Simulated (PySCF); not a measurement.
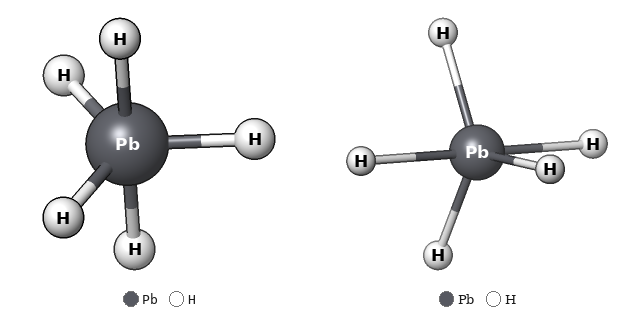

Two views of one molecule.

State: charge −1, singlet. Computed geometry: PBE0/def2-TZVPD with core potentials optimisation.

Identify the structure.

Formula PbH₅⁻. This geometry has D3h symmetry. Coordination: 1 Pb trigonal bipyramidal.

Run time: the calculation behind this (6 atoms in its input) took 15 s on 4 threads (processor not recorded).
